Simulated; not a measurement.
**How well the gap of Sb (honeycomb multilayer) can be computed**

Aim: a best estimate of the quasiparticle gap of Sb (honeycomb multilayer), with each correction and its cost laid out.

Calculated with an electronic-structure code; density functionals, hybrids, G0W0, plane waves, PAW.

### 1. Set-up

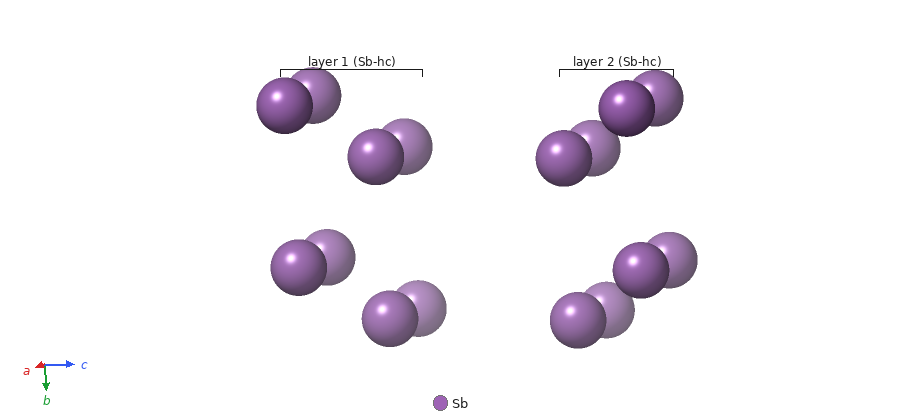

The starting structure, seen from the side, with the c axis across the page (antimony purple). 2×2×1 cells are drawn.

The cell holds 4 atoms: 4 Sb. Its edges and angles: a = 4.078 Å, b = 4.078 Å, c = 37.800 Å, α = 90.0°, β = 90.0°, γ = 120.0°. Regions: layer 1 (Sb-hc), 2 atoms (2 Sb); layer 2 (Sb-hc), 2 atoms (2 Sb). Vacuum lies along c.

The structure was relaxed with PBE-D3(BJ). The runs that relaxed it are not among those shown. Spin-orbit coupling is left out unless a step names it. The Coulomb interaction is cut off across the vacuum.

### 2. PBE bands

The cheap functional maps the bands first; the places of the edges decide which points the dearer methods must see.

This step: DFT, PBE, plane waves, PAW; PAW set soft_1.

input.yaml reads:

```yaml
crystal:
  lattice:
    - [4.078463948, 0.0, 0.0]
    - [-2.039231974, 3.5320533874, 0.0]
    - [0.0, 0.0, 37.8]
  atoms:
    - { symbol: Sb, position: [0.3333333333, 0.6666666667, 0.4468740392] }
    - { symbol: Sb, position: [0.6666666667, 0.3333333333, 0.4033444523] }
    - { symbol: Sb, position: [0.6666666667, 0.3333333333, 0.5966555477] }
    - { symbol: Sb, position: [0.3333333333, 0.6666666667, 0.5531259608] }
  periodic: [true, true, false]
kpoints:
  mp_grid: { grid: [6, 6, 1] }
  band_path:
    path:
      - [0, 0, 0]
      - [0.5, 0, 0]
      - [0.3333333333333, 0.3333333333333, 0]
      - [0, 0, 0]
    npoints: 10
hamiltonian:
  xc: pbe
  pseudopotentials: { kind: paw, paw: { folder: soft_1 } }
scf:
  occupations: { method: fermi_dirac, width: 0.02 }
  n_extra_bands: 5
output:
  eigenvalues: true
  write_density: true
  write_potential: true
  elf: true
  volumetric_format: npy
```

Run with:

```bash
> dft run input.yaml --threads 4 --pin off --max-ram 17510MiB --backend cpu --events-out ev --progress --plain --runs-dir out
```

Numbers of over 12 decimals in the logs are rounded to 6 here.

Log:

```text
scf.n_extra_bands = 5 over 30 filled bands (N_el = 60.0): the run solves 35 bands
Engine: dft, aarch64-unknown-linux-gnu
Pseudopotentials: kind: paw
Pseudopotential: Sb, paw, valence charge 15, recommended cutoff 420 eV (normal), soft_1/Sb.paw
Functional definition: PBE
  parameter kappa = 0.804
  parameter beta = 0.066725
  exchange = pbe_x(kappa = kappa, mu = beta*pi^2/3)
  correlation = pbe_c(beta = beta)
Crystal: 4 atoms, lattice volume = 544.522 Å³
Basis set: ecut = 420 eV, 10591 PW (Γ)
Bands: 35, of which v1, the nominal top of the filled ones, is band 30 counted from 1 (29 counted from 0)
Symmetry: 12 space group operations
Space group: P-6m2 (ITA 187), of the structure as read, at distance tolerance 8.2e-5 Å
k-points: 7 of 36 (time reversal used)
Non-local potential: Sb, projectors of the file, l = 0: 2, l = 1: 2, l = 2: 2, l = 3: 1
PAW form: soft (Blöchl's): semilocal exchange-correlation on the pseudo side does not see the compensation charge
PAW one-centre angular grid: Sb, 590 points (default); XC on 64 Gauss nodes
Initial density: superposition of atomic densities (neutral atoms: chi_scale 0, normalization atom)
Initial wavefunctions: pseudopotential atomic-orbital guess
Functional: x = pbe(κ = 0.804, μ = 0.219515), c = pbe(β = 0.066725)
iter 1 solved again at ethr=8.11e-4 eV; its pass at ethr=3.10e-3 eV (dr2=4.86e-1 eV) is discarded
SCF iter   1: F=—  HF=-25937.971853 eV  |F-HF|=—  |Δ(HF+E_count)|=         —  Δρ=9.20e-3  dr2=4.88e-1  ethr=8.11e-4  ⟨swp⟩=2.0  Hψ=1801  notcnv=0
preconditioner: auto → Resta (q_TF=auto, 1.889 Å⁻¹)  ε∞=2.0  [insulator: Δε(μ)=1.015 eV  Ē_g=7.160 eV  σ=0.020 eV  W_gap=1.00  n_scr=64 (ndim 8)  ℏωp=7.1 eV  f_vac=0.692  D(μ)=0.00/eV (n_scr^D=0)  ε∞_Penn≈2.0  vacuum switching on, ρ_ref=3.7e-3 e/Å³]
SCF iter   2: F=—  HF=-25937.921025 eV  |F-HF|=—  |Δ(HF+E_count)|=   5.08e-2  Δρ=5.00e-3  dr2=1.36e-1  ethr=8.11e-4  ⟨swp⟩=2.7  Hψ=317  notcnv=0
SCF iter   3: F=—  HF=-25937.912549 eV  |F-HF|=—  |Δ(HF+E_count)|=   8.48e-3  Δρ=7.20e-4  dr2=1.75e-2  ethr=2.27e-4  ⟨swp⟩=3.6  Hψ=448  notcnv=0
SCF iter   4: F=—  HF=-25937.911605 eV  |F-HF|=—  |Δ(HF+E_count)|=   9.44e-4  Δρ=4.98e-4  dr2=6.64e-3  ethr=2.92e-5  ⟨swp⟩=4.0  Hψ=397  notcnv=0
SCF iter   5: F=—  HF=-25937.911487 eV  |F-HF|=—  |Δ(HF+E_count)|=   1.18e-4  Δρ=1.57e-4  dr2=5.05e-4  ethr=1.11e-5  ⟨swp⟩=2.4  Hψ=318  notcnv=0
SCF iter   6: F=—  HF=-25937.911545 eV  |F-HF|=—  |Δ(HF+E_count)|=   5.80e-5  Δρ=3.91e-5  dr2=6.01e-5  ethr=8.41e-7  ⟨swp⟩=2.4  Hψ=310  notcnv=0
SCF iter   7: F=—  HF=-25937.911650 eV  |F-HF|=—  |Δ(HF+E_count)|=   1.05e-4  Δρ=8.61e-6  dr2=6.24e-7  ethr=1.00e-7  ⟨swp⟩=2.9  Hψ=427  notcnv=0
SCF iter   8: F=-25937.911651 eV  HF=-25937.911651 eV  |F-HF|=2.40e-9  |Δ(HF+E_count)|=   1.03e-6  Δρ=2.54e-6  dr2=5.36e-8  ethr=1.67e-10  ⟨swp⟩=9.3  Hψ=1091  notcnv=0
SCF 1 converged in 8 iterations: F = -25937.911651 eV  dr2 = 5.36e-8
[...]
NSCF: frozen V_eff on 31 k-points
WARN: The output density's exchange-correlation potential varies sharply where the density is thin. Do not read a vacuum level from v_tot or v_xc, or from such a field of the output density. On a cell that repeats whose density bears no net charge and no dipole along the vacuum's axis use v_es (v_loc + v_h of the components); under efield.dipole_correction with no amplitude use v_es + v_field, which holds any externa [...]
SCF converged after 8 iterations
Free energy (F): -25937.911651 eV
Harris-Foulkes:  -25937.911651 eV  (|F-HF|=2.40e-9)
Internal energy: -25937.911651 eV  (E = F + TS)
E sigma→0 (E₀):  -25937.911651 eV
Fermi energy:    -4.268695 eV
--- Per-component energies (eV) ---
  E_band       = -1515.705549
  E_kinetic    = 649.081035
  E_local      = -143743.129818  (includes V_loc(G=0)·N_el)
  E_nonlocal   = 1558.932999
  E_hartree    = 70903.860872
  E_xc         = -393.494490
  E_vxc        = -360.202903  (∫ρ·V_xc dr)
  E_paw        = -18174.390860  (= ΣΔE_a)
  E_vpaw       = -1428.100891  (= ΣTr[D̂ρ^β])
  E_aug_tail   = 0.000551  (compensation charges beyond the density's cutoff)
  E_ewald      = 63261.228059
  E_smearing   = -0.000000  (= −TS)
  E_closure    = 0.000000  (closes the sum)
  Σ components = -25937.911651   (vs F -25937.911651, Δ=0.00e0)
--- Band table (eV; the first three rows and the last of 7) ---
  k-point 0: bands = [... 26 lower, -4.7701, -4.7701, -4.7161, -4.7161, -3.2116, -2.7701, -2.0156, -2.0156, ... 1 higher]
  k-point 1: bands = [... 26 lower, -5.8632, -5.3368, -5.2830, -4.8405, -3.1020, -2.8230, -1.5620, -1.5472, ... 1 higher]
  k-point 2: bands = [... 26 lower, -6.0849, -6.0314, -6.0250, -5.3838, -3.8008, -3.2000, -1.9941, -1.3739, ... 1 higher]
  k-point 6: bands = [... 26 lower, -7.0799, -6.7359, -6.5935, -6.3029, -3.6241, -3.1581, -1.6666, -1.6562, ... 1 higher]
```

Wall time 9.4 s (4 threads of Arm Neoverse V1, shared host); peak memory 0.9 GiB.

This step gave:

```yaml
filled_bands: 30
gap: 0.9153 eV
valence_top_at: Γ
conduction_bottom_at: k = (0.000, 0.333, 0.000)
least_direct_gap: 1.352 eV
cell_height: 37.8 Å
thickness_between_outer_atoms: 7.307 Å
ionisation_potential_top_face: 4.716 eV
electron_affinity_top_face: 3.801 eV
```

The gap is indirect, with the least direct gap 0.44 eV higher.

The electronic bands at the labelled points (eV, zero at the top of the highest nominally filled band):

```tsv
point	band 27	band 28	band 29	band 30	band 31	band 32	band 33	band 34
Γ	-0.05	-0.05	0.00	0.00	1.50	1.95	2.70	2.70
M	-1.91	-1.66	-1.60	-1.38	1.38	1.77	1.85	2.84
K	-2.36	-2.02	-1.88	-1.59	1.09	1.56	3.05	3.06
Γ	-0.05	-0.05	0.00	0.00	1.50	1.95	2.70	2.70
```

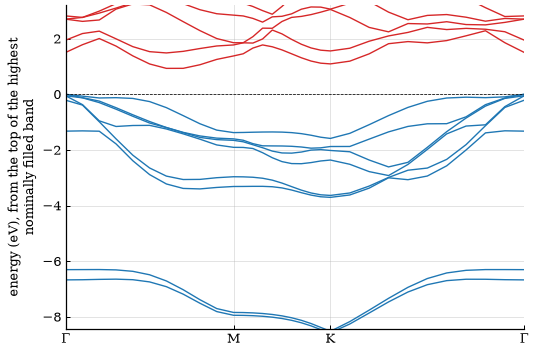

Electronic bands along the path; lines of filled and empty bands in two colours.

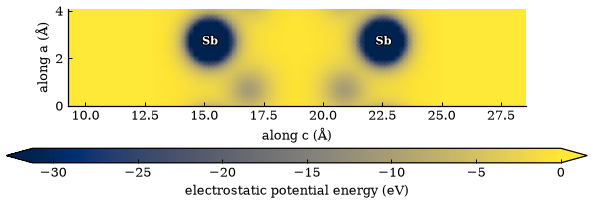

Electrostatic potential energy in the ca plane at fractional y = 0.333, with atoms of Sb within 0.2 Å of it. With pseudopotentials it is smooth inside the atoms' cores, unlike the true potential. The far vacuum is left out of the map.

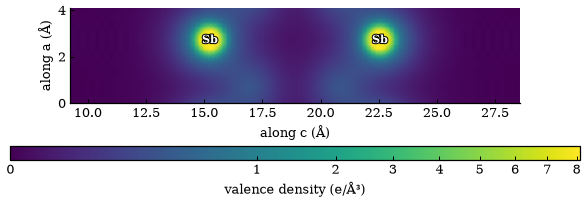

Valence density in the ca plane at fractional y = 0.333, with atoms of Sb within 0.2 Å of it. It is the smooth field of the valence electrons, not physical close to the nuclei. The colour scale is stretched toward low values. The far vacuum is left out of the map.

### 3. PBE+SOC

The many-body steps leave out spin-orbit coupling, so its effect is taken from a two-component run, with twice the bands.

This step: DFT, PBE with spin-orbit coupling, plane waves, PAW; PAW set soft_1.

input.yaml, the sections that differ from step 2:

```yaml
kpoints:
  mp_grid: { grid: [6, 6, 1] }
  band_path:
    path:
      - [0.0, 0.0, 0.0]
      - [0.5, 0.0, 0.0]
      - [0.3333333333, 0.3333333333, 0.0]
      - [0.0, 0.3333333333, 0.0]
      - [0.25, 0.0, 0.0]
    npoints: 1
hamiltonian:
  xc: pbe
  pseudopotentials: { kind: paw_fr, paw: { folder: soft_1 } }
scf:
  occupations: { method: fermi_dirac, width: 0.02 }
  n_extra_bands: 10
magnetization:
  noncollinear: true
  spin_orbit: true
# crystal, output: as in step 2
```

Log:

```text
[...]
non-collinear run that drives no moment, with spin-orbit: no starting moment large enough to seed its density (crystal.atoms[].spin), no starting occupations that ask for one, no magnetisation constraint and no magnetic field, so the semilocal B_xc is pinned to zero
Crystal: 4 atoms, lattice volume = 544.522 Å³
Basis set: ecut = 420 eV, 10591 PW (Γ)
[...]
k-point 0: bands = [... 56 lower, -4.4971, -4.4971, -4.4408, -4.4408, -3.2608, -3.2608, -2.8794, -2.8794, ... 6 higher]
  k-point 1: bands = [... 56 lower, -5.2212, -5.2212, -4.7596, -4.7596, -3.1320, -3.1320, -2.8572, -2.8572, ... 6 higher]
  k-point 2: bands = [... 56 lower, -5.8372, -5.8372, -5.3352, -5.3352, -3.7968, -3.7968, -3.2042, -3.2042, ... 6 higher]
  k-point 6: bands = [... 56 lower, -6.6497, -6.5114, -6.4096, -6.2110, -3.6318, -3.6096, -3.1695, -3.1534, ... 6 higher]
[key lines of the parts left out:]
SCF converged after 8 iterations
Magnetization: |M| = 0.0000 μB,  M = (+0.0000, +0.0000, +0.0000) μB
Free energy (F): -25947.558607 eV
Fermi energy:    -4.136162 eV
```

It took 37 s on 4 threads; peak memory 2.6 GiB; 2.4 min of CPU time.

This step gave:

- gap: 0.6440 eV
- valence top at: Γ
- conduction bottom at: k = (0.000, 0.333, 0.000)
- least direct gap: 1.180 eV
- ionisation potential (top face): 4.441 eV
- electron affinity (top face): 3.797 eV

The gap stands −0.27 eV against PBE.

### 4. HSE06

The screened hybrid is the usual rung above semilocal functionals: a quarter of exact exchange, cut off beyond a few ångström.

This step: DFT, HSE06, plane waves, PAW; PAW set soft_1.

Changes to input.yaml since step 3:

```diff
@@ -12,3 +12,3 @@
 kpoints:
-  mp_grid: { grid: [6, 6, 1] }
+  mp_grid: { grid: [3, 3, 1] }
   band_path:
@@ -22,15 +22,8 @@
 hamiltonian:
-  xc: pbe
-  pseudopotentials: { kind: paw_fr, paw: { folder: soft_1 } }
+  xc: hse06
+  pseudopotentials: { kind: paw, paw: { folder: soft_1 } }
 scf:
-  occupations: { method: fermi_dirac, width: 0.02 }
-  n_extra_bands: 10
-magnetization:
-  noncollinear: true
-  spin_orbit: true
+  occupations: { method: fixed }
+  n_extra_bands: 5
 output:
   eigenvalues: true
-  write_density: true
-  write_potential: true
-  elf: true
-  volumetric_format: npy
```

Log:

```text
[...]
davidson cushion auto → on  (no smearing: the cushion is to keep the highest requested band from converging to the state above it; pin scf.eigensolver.cushion to override)
Crystal: 4 atoms, lattice volume = 544.522 Å³
Basis set: ecut = 420 eV, 10591 PW (Γ)
Bands: 35, of which v1, the nominal top of the filled ones, is band 30 counted from 1 (29 counted from 0)
Symmetry: 12 space group operations
[...]
k-points: 3 of 9 (time reversal used)
[...]
Internal energy: -25954.197601 eV  (E = F + TS)
E sigma→0 (E₀):  -25954.197601 eV
Fermi energy:    -4.977972 eV
[...]
--- Band table (eV) ---
  k-point 0: bands = [... 26 lower, -5.0352, -5.0352, -4.9780, -4.9780, -2.7358, -2.2727, -1.6118, -1.6118, ... 1 higher]
  k-point 1: bands = [... 26 lower, -6.4621, -6.4050, -6.3524, -5.6120, -3.5100, -2.8681, -1.5897, -0.9406, ... 1 higher]
  k-point 2: bands = [... 26 lower, -7.5376, -7.1401, -6.9950, -6.6407, -3.3550, -2.8438, -1.2605, -1.2388, ... 1 higher]
  the weakly bound empty levels are not read free of the cell's end (exact_exchange)
[key lines of the parts left out:]
Free energy (F): -25954.197601 eV
```

The job ended after 88 s (4 threads; peak memory 3.7 GiB; 5.5 min of CPU time).

Numbers from this step:

```
gap                             : 1.468 eV
valence top at                  : Γ
conduction bottom at            : k = (0.000, 0.333, 0.000)
least direct gap                : 1.865 eV
ionisation potential (top face) : 4.978 eV
electron affinity (top face)    : 3.510 eV
```

The gap stands +0.55 eV against PBE.

### 5. G0W0, 3×3×1 mesh, 267 empty bands, screening to 36 eV, PAW set soft_1 files

Now the one-shot GW correction: screening in the RPA, then the self-energy of the levels asked for. This step takes PAW set soft_1 files.

This step: G0W0 on PBE, plane waves, PAW; PAW set soft_1.

Changes to input.yaml since step 4:

```diff
@@ -13,12 +13,4 @@
   mp_grid: { grid: [3, 3, 1] }
-  band_path:
-    path:
-      - [0.0, 0.0, 0.0]
-      - [0.5, 0.0, 0.0]
-      - [0.3333333333, 0.3333333333, 0.0]
-      - [0.0, 0.3333333333, 0.0]
-      - [0.25, 0.0, 0.0]
-    npoints: 1
 hamiltonian:
-  xc: hse06
+  xc: pbe
   pseudopotentials: { kind: paw, paw: { folder: soft_1 } }
@@ -26,4 +18,7 @@
   occupations: { method: fixed }
-  n_extra_bands: 5
-output:
-  eigenvalues: true
+gw:
+  n_empty_bands: 267
+  ecut_chi: 36
+  qp_bands: [v2, c2]
+  qp_kpoints: band_edges
+  screening: { model: contour_deformation }
```

Log:

```text
[...]
Crystal: 4 atoms, lattice volume = 544.522 Å³
Basis set: ecut = 420 eV, 10591 PW (Γ)
Bands: 36, of which v1, the nominal top of the filled ones, is band 30 counted from 1 (29 counted from 0)
Symmetry: 12 space group operations
[...]
k-points: 3 of 9 (time reversal used)
[...]
1    31     -3.6297    -7.2420    -3.0930   -10.5012  0.7336    -3.4626    -3.4634  root
     1    32     -3.0258    -7.5221    -3.3526   -11.1611  0.7177    -2.7347    -2.7395  root
     2    29     -6.4241   -14.2750     2.0533   -12.2187  0.6759    -6.4272    -6.4272  root
     2    30     -6.1280   -14.2312     1.7719   -12.5324  0.7033    -6.0550    -6.0549  root
     2    31     -3.4492    -6.5862    -3.1026    -9.8187  0.7286    -3.3188    -3.3193  root
     2    32     -2.9796    -6.9865    -3.2769   -10.4769  0.7102    -2.7613    -2.7661  root
[key lines of the parts left out:]
SCF converged after 8 iterations
Free energy (F): -25937.165783 eV
Fermi energy:    -4.521330 eV
```

Wall time 43 s (4 threads); peak memory 2.5 GiB; 2.7 min of CPU time.

Numbers from this step:

```
bands summed                                 : 297
plane waves in the screening matrix          : 223
G0W0 gap on the mesh                         : 0.9289 eV
k of the valence top                         : 0, 0, 0
k of the conduction bottom                   : 0, 0.3333, 0
starting gap on the mesh                     : 0.8916 eV
least direct G0W0 gap on the computed points : 1.616 eV
```

The gap on the mesh goes from 0.89 eV to 0.93 eV, a correction of +0.04 eV. Between the two edge states, bare exchange in place of the xc potential would open the gap by 4.78 eV, and correlation takes back 4.74 eV. The start differs from the 0.92 eV found before because the density comes from another mesh.

(Part 1 of 2 ends here.)

[Paths, hosts, dates, memory and timing lines, banners, echoed tables and standing remarks are left out of the program output.]

[Logs are printed without paths, hosts, clocks, repeated set-up lines and the standing remarks that a program may print on its own settings, such as how far it seeks lower states.]

[Runs of the session that timed out or met a known fault of the program may be left out.]

[Cells called generated may have been cut or substituted from an entry of the Crystallography Open Database or the Materials Project.]

[Hosts, paths, dates, database ids (printed as entryN), source tags and the programs' standing remarks are cut or masked in the printed files.]
